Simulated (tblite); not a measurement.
**Run report: C$_{7}$H$_{5}$ClN, geometry relaxation**

- system: C$_{7}$H$_{5}$ClN, multiplicity 2
- method: GFN2-xTB geometry optimisation, gas phase (tblite 0.8.0)

It belongs to a series of runs on one base structure; here: H removed from sp2 C.

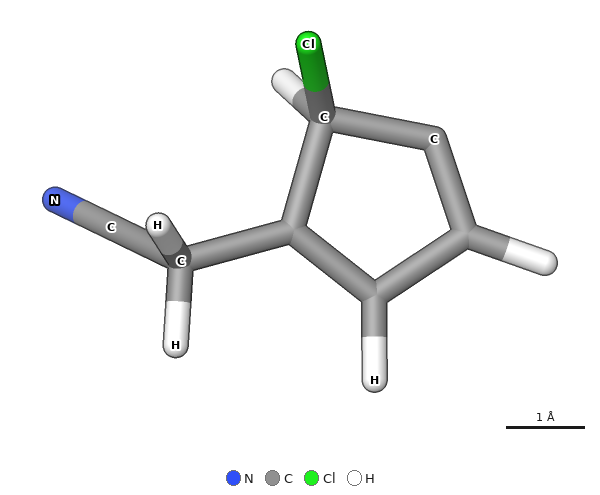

Figure 1. The input geometry (stick view, seen on its broad side). Bond lengths as drawn: C–C 1.30 to 1.53 Å, C–Cl 1.76 Å, C–H 1.08 to 1.10 Å and C–N 1.17 Å.

### The input
```
{"job": {"kind": "relax", "xc": "GFN2-xTB", "basis": "xTB"}, "charge": 0, "multiplicity": 2}
N      3.012800    -0.020400     1.535300
C      2.306300    -0.225300     0.619800
C      1.428800    -0.483900    -0.508200
C      0.002600    -0.144000    -0.177200
C     -1.061500    -0.991100    -0.176400
C     -2.246100    -0.259800     0.211000
C     -1.833900     0.952300     0.435800
C     -0.410600     1.256900     0.271200
Cl    -0.188000     2.421900    -1.027500
H      1.736100     0.112300    -1.370000
H      1.498800    -1.533900    -0.811700
H     -1.066300    -2.038500    -0.451500
H     -3.259400    -0.627100     0.244200
H      0.079900     1.580100     1.183200
```

The first line tells a small driver script what to run in tblite; the rest is the geometry in Å.

Machine: 1 CPU thread, shared host.

Launched with:
```bash
OMP_NUM_THREADS=1 python <driver script> task.json out
```

### What the program printed
```
step      E/eV     max force
  0    -675.26034    3.794
  1    -675.01315   12.651
  2    -675.42085    1.598
  3    -675.44543    1.145
  4    -675.46580    0.255
  5    -675.47515    0.264
  6    -675.48072    0.179
  7    -675.48372    0.131
  8    -675.48532    0.109
  9    -675.48654    0.114
 10    -675.48770    0.098
 11    -675.48862    0.061
 12    -675.48924    0.065
 13    -675.48984    0.074
 14    -675.49064    0.082
 15    -675.49149    0.081
 16    -675.49220    0.075
 17    -675.49279    0.065
 18    -675.49343    0.063
 19    -675.49417    0.076
 20    -675.49477    0.055
 21    -675.49513    0.047
 22    -675.49536    0.044
 23    -675.49557    0.041
 24    -675.49575    0.033
 25    -675.49590    0.028
 26    -675.49604    0.028
 27    -675.49618    0.029
 28    -675.49630    0.033
 29    -675.49641    0.029
 30    -675.49652    0.037
 31    -675.49667    0.042
 32    -675.49686    0.048
 33    -675.49701    0.033
 34    -675.49709    0.019
 35    -675.49713    0.012
 36    -675.49715    0.013
 37    -675.49717    0.013
 38    -675.49719    0.012
 39    -675.49721    0.015
 40    -675.49723    0.022
 41    -675.49726    0.021
 42    -675.49729    0.017
 43    -675.49731    0.019
 44    -675.49735    0.020
 45    -675.49739    0.031
 46    -675.49746    0.037
 47    -675.49754    0.031
 48    -675.49762    0.021
 49    -675.49770    0.026
 50    -675.49778    0.027
 51    -675.49785    0.026
 52    -675.49793    0.028
 53    -675.49801    0.026
 54    -675.49812    0.032
 55    -675.49824    0.037
 56    -675.49835    0.027
 57    -675.49842    0.028
 58    -675.49847    0.025
 59    -675.49855    0.026
 60    -675.49865    0.029
 61    -675.49878    0.028
 62    -675.49889    0.025
 63    -675.49899    0.027
 64    -675.49908    0.031
 65    -675.49919    0.028
 66    -675.49928    0.064
 67    -675.49935    0.018
 68    -675.49940    0.014
 69    -675.49944    0.014
 70    -675.49947    0.013
 71    -675.49950    0.017
 72    -675.49953    0.021
 73    -675.49955    0.018
 74    -675.49957    0.008
```

### Trajectory as extended XYZ (Å, eV, eV/Å), 8 of the 75 frames kept, from step=0 to step=74
```
14
Properties=species:S:1:pos:R:3:forces:R:3 step=0 energy=-675.26034
N     3.0128   -0.0204    1.5353   -2.3220  -0.6360  -2.9320
C     2.3063   -0.2253    0.6198    2.0390   0.5230   2.4710
C     1.4288   -0.4839   -0.5082   -0.1510   0.0380   0.1130
C     0.0026   -0.1440   -0.1772    0.2700  -0.9430   0.0910
C    -1.0615   -0.9911   -0.1764    1.2700  -0.0330  -0.3340
C    -2.2461   -0.2598    0.2110   -0.9150  -0.7160  -0.1340
C    -1.8339    0.9523    0.4358   -0.9370   2.2100   0.8610
C    -0.4106    1.2569    0.2712   -0.3310  -1.3150  -0.2450
Cl   -0.1880    2.4219   -1.0275    0.2720   0.3570  -0.2380
H     1.7361    0.1123   -1.3700    0.2220   0.2190   0.0330
H     1.4988   -1.5339   -0.8117    0.0350  -0.0070   0.1970
H    -1.0663   -2.0385   -0.4515    0.1100   0.2400   0.0560
H    -3.2594   -0.6271    0.2442    0.2760  -0.0770   0.0400
H     0.0799    1.5801    1.1832    0.1620   0.1390   0.0200
14
Properties=species:S:1:pos:R:3:forces:R:3 step=11 energy=-675.48862
N     2.9794   -0.0241    1.5012    0.0010   0.0040   0.0040
C     2.3029   -0.2304    0.6042   -0.0430   0.0150   0.0310
C     1.4249   -0.4828   -0.5151    0.0450   0.0120  -0.0030
C     0.0077   -0.1633   -0.1688    0.0070  -0.0460   0.0180
C    -1.0568   -0.9791   -0.1837    0.0310   0.0070  -0.0190
C    -2.2650   -0.2409    0.2102    0.0000  -0.0080   0.0300
C    -1.8870    0.9988    0.4704   -0.0040   0.0500  -0.0190
C    -0.4359    1.2210    0.2666   -0.0290  -0.0440   0.0150
Cl   -0.1310    2.4149   -1.0277    0.0540   0.0180  -0.0220
H     1.7625    0.1414   -1.3508   -0.0160   0.0030  -0.0050
H     1.5160   -1.5374   -0.7937   -0.0280   0.0390  -0.0310
H    -1.0630   -2.0214   -0.4455   -0.0220  -0.0380  -0.0130
H    -3.2454   -0.6745    0.2545    0.0420   0.0150   0.0360
H     0.0899    1.5774    1.1560   -0.0370  -0.0260  -0.0220
14
Properties=species:S:1:pos:R:3:forces:R:3 step=21 energy=-675.49513
N     2.9565   -0.0172    1.5127    0.0030  -0.0020   0.0060
C     2.2910   -0.2251    0.6081   -0.0390  -0.0080   0.0200
C     1.4243   -0.4725   -0.5211    0.0130  -0.0110  -0.0210
C     0.0043   -0.1733   -0.1750    0.0090  -0.0070   0.0210
C    -1.0595   -0.9898   -0.1787   -0.0100   0.0120  -0.0190
C    -2.2600   -0.2448    0.2254   -0.0070   0.0030   0.0210
C    -1.8900    1.0078    0.4331   -0.0070   0.0010  -0.0070
C    -0.4364    1.2147    0.2481   -0.0070   0.0040   0.0060
Cl   -0.0545    2.4036   -1.0291    0.0040   0.0220  -0.0040
H     1.7573    0.1717   -1.3423   -0.0020   0.0080  -0.0280
H     1.5190   -1.5186   -0.8217    0.0340  -0.0210  -0.0240
H    -1.0826   -2.0304   -0.4503    0.0270  -0.0030   0.0330
H    -3.2340   -0.6832    0.3114   -0.0160   0.0040  -0.0070
H     0.0640    1.5566    1.1569   -0.0020  -0.0030   0.0030
14
Properties=species:S:1:pos:R:3:forces:R:3 step=32 energy=-675.49686
N     2.9316   -0.0244    1.5215   -0.0010  -0.0020   0.0070
C     2.2784   -0.2282    0.6069    0.0090  -0.0080   0.0100
C     1.4253   -0.4714   -0.5330   -0.0150   0.0070  -0.0040
C     0.0046   -0.1758   -0.1817    0.0000   0.0100   0.0230
C    -1.0580   -0.9939   -0.1677   -0.0090   0.0060  -0.0130
C    -2.2591   -0.2447    0.2297    0.0180  -0.0010   0.0100
C    -1.8905    1.0114    0.4194    0.0010  -0.0230  -0.0200
C    -0.4362    1.2142    0.2394    0.0210   0.0260  -0.0350
Cl   -0.0331    2.4164   -1.0214   -0.0150  -0.0180   0.0220
H     1.7550    0.1819   -1.3480    0.0090   0.0240  -0.0130
H     1.5342   -1.5129   -0.8456   -0.0150  -0.0140   0.0020
H    -1.0735   -2.0405   -0.4175   -0.0020   0.0120   0.0130
H    -3.2343   -0.6798    0.3190   -0.0120  -0.0100  -0.0010
H     0.0549    1.5472    1.1569    0.0110  -0.0090  -0.0020
14
Properties=species:S:1:pos:R:3:forces:R:3 step=42 energy=-675.49729
N     2.9228   -0.0333    1.5273   -0.0010  -0.0100  -0.0020
C     2.2756   -0.2345    0.6078    0.0000  -0.0010   0.0000
C     1.4253   -0.4691   -0.5367   -0.0030   0.0030   0.0000
C     0.0051   -0.1733   -0.1843    0.0030   0.0020   0.0060
C    -1.0554   -0.9938   -0.1626    0.0010   0.0000  -0.0040
C    -2.2571   -0.2455    0.2315    0.0020  -0.0050   0.0020
C    -1.8914    1.0131    0.4106    0.0050  -0.0110   0.0060
C    -0.4364    1.2170    0.2327    0.0050   0.0040  -0.0110
Cl   -0.0324    2.4230   -1.0205    0.0000  -0.0020   0.0020
H     1.7571    0.1902   -1.3468    0.0070   0.0020   0.0020
H     1.5292   -1.5097   -0.8550    0.0020   0.0040   0.0010
H    -1.0677   -2.0427   -0.4011   -0.0040   0.0010   0.0000
H    -3.2311   -0.6835    0.3218   -0.0070   0.0010   0.0040
H     0.0557    1.5417    1.1532   -0.0100   0.0120  -0.0060
14
Properties=species:S:1:pos:R:3:forces:R:3 step=53 energy=-675.49801
N     2.9166   -0.0925    1.5447   -0.0110  -0.0100  -0.0070
C     2.2715   -0.2631    0.6175   -0.0070   0.0050  -0.0050
C     1.4277   -0.4598   -0.5396    0.0020   0.0030   0.0050
C     0.0063   -0.1624   -0.1915    0.0110  -0.0050   0.0220
C    -1.0472   -0.9923   -0.1544    0.0080   0.0090   0.0060
C    -2.2525   -0.2509    0.2411   -0.0080  -0.0040  -0.0090
C    -1.8980    1.0136    0.3995    0.0140  -0.0010   0.0100
C    -0.4450    1.2286    0.2150    0.0050  -0.0120   0.0020
Cl   -0.0492    2.4316   -1.0418    0.0000   0.0030  -0.0260
H     1.7766    0.2142   -1.3307   -0.0150  -0.0040   0.0080
H     1.5237   -1.4948   -0.8797    0.0070   0.0180  -0.0020
H    -1.0514   -2.0441   -0.3816   -0.0040   0.0150   0.0020
H    -3.2224   -0.6952    0.3460    0.0010  -0.0030  -0.0040
H     0.0426    1.5665    1.1334   -0.0030  -0.0150  -0.0020
14
Properties=species:S:1:pos:R:3:forces:R:3 step=63 energy=-675.49899
N     2.8985   -0.1895    1.5747    0.0010   0.0090  -0.0040
C     2.2658   -0.3024    0.6303   -0.0140  -0.0010  -0.0090
C     1.4323   -0.4410   -0.5424   -0.0040   0.0030   0.0020
C     0.0105   -0.1516   -0.1910   -0.0010  -0.0100   0.0160
C    -1.0351   -0.9895   -0.1374   -0.0030  -0.0070   0.0040
C    -2.2456   -0.2543    0.2530   -0.0080  -0.0060  -0.0050
C    -1.9015    1.0151    0.3935    0.0000   0.0010  -0.0130
C    -0.4521    1.2412    0.1937   -0.0020  -0.0130   0.0180
Cl   -0.0780    2.4204   -1.0924   -0.0030   0.0080  -0.0060
H     1.7822    0.2652   -1.3034    0.0230  -0.0070   0.0120
H     1.5279   -1.4618   -0.9227    0.0010   0.0170  -0.0130
H    -1.0310   -2.0438   -0.3500   -0.0040  -0.0060   0.0000
H    -3.2096   -0.7085    0.3681   -0.0060   0.0060   0.0020
H     0.0350    1.5998    1.1039    0.0210   0.0060  -0.0050
14
Properties=species:S:1:pos:R:3:forces:R:3 step=74 energy=-675.49957
N     2.8855   -0.2489    1.5917    0.0040   0.0010   0.0070
C     2.2588   -0.3338    0.6406   -0.0020  -0.0020  -0.0020
C     1.4352   -0.4288   -0.5429   -0.0010   0.0010   0.0000
C     0.0122   -0.1477   -0.1896   -0.0030  -0.0060  -0.0050
C    -1.0289   -0.9907   -0.1242   -0.0060   0.0000  -0.0020
C    -2.2425   -0.2569    0.2613    0.0010   0.0010  -0.0030
C    -1.9031    1.0150    0.3903    0.0010  -0.0030   0.0010
C    -0.4563    1.2469    0.1810    0.0010  -0.0040   0.0000
Cl   -0.1034    2.4084   -1.1287   -0.0020   0.0050  -0.0020
H     1.7968    0.3047   -1.2717   -0.0010   0.0030  -0.0020
H     1.5319   -1.4331   -0.9636    0.0020   0.0000   0.0030
H    -1.0211   -2.0473   -0.3264    0.0000   0.0030   0.0020
H    -3.2056   -0.7123    0.3815    0.0050   0.0010   0.0030
H     0.0397    1.6242    1.0786    0.0020   0.0000   0.0010
```

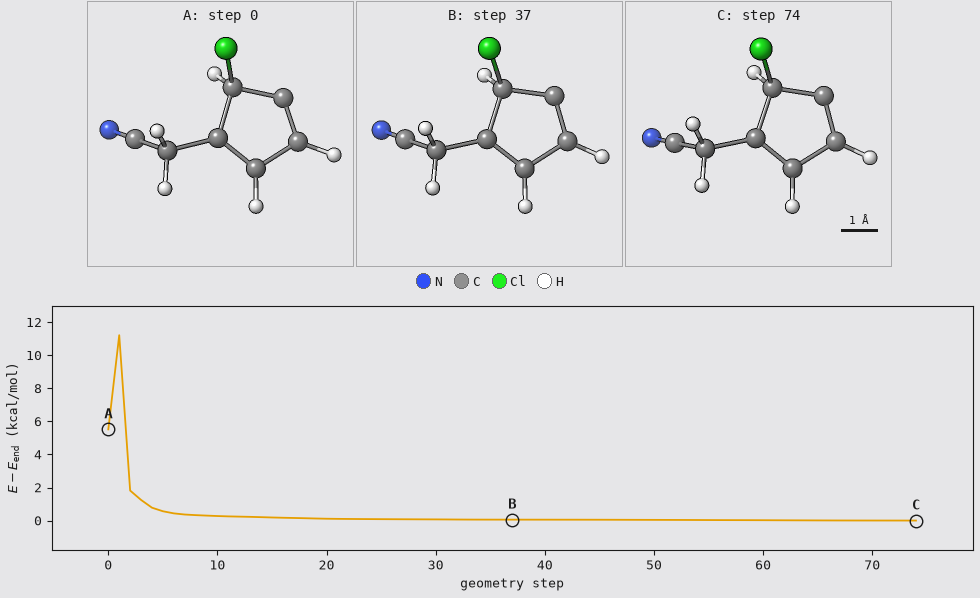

Figure 2. Frames of the relaxation (ball-and-stick view, seen at a tilt) above the curves, on which the letters mark them (steps are counted from 0).

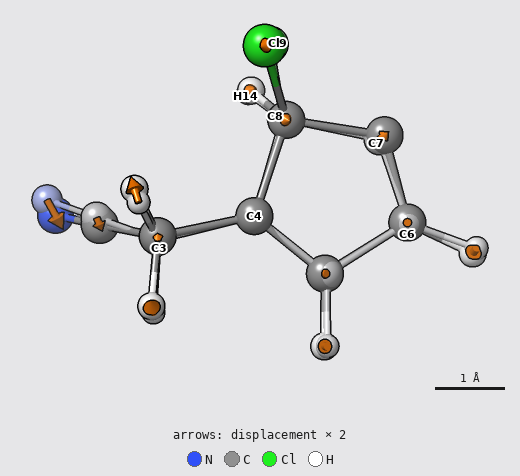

Figure 3. Start (faint) and end (solid) with the displacements as orange arrows, magnified 2 times (ball-and-stick view, seen at a tilt). The two geometries are laid on each other by the best rigid fit. The largest move after the best rigid fit is that of N1, 0.27 Å. Largest moves by element: N 0.27 Å, H 0.22 Å, Cl 0.13 Å, C 0.12 Å. Distances before and after: N1–C2 1.174 → 1.142 Å, C8–Cl9 1.759 → 1.786 Å, C5–C6 1.445 → 1.470 Å, C6–C7 1.300 → 1.323 Å. Among the angles that change: C6–C7–C8 118.9° → 112.8°, C4–C8–C7 96.0° → 101.1°, Cl9–C8–H14 111.5° → 106.7°. After 74 geometry steps the energy has fallen by 5.52 kcal/mol. Largest force component: 2.9 eV/Å at the start, 0.007 eV/Å at the end. (Atoms are counted from 1 in the order of the input.)

### Key numbers

```json
{"quantity": "outcome", "value": "converged"}
{"quantity": "total energy", "value": "−675.4996 eV"}
{"quantity": "peak memory", "value": "0.18 GiB"}
```

Timing: the GFN2-xTB geometry optimisation behind this (14 atoms in its input) took 0.41 s of wall time on one thread of Arm Neoverse V2. The machine was shared with other jobs, which can slow a run.
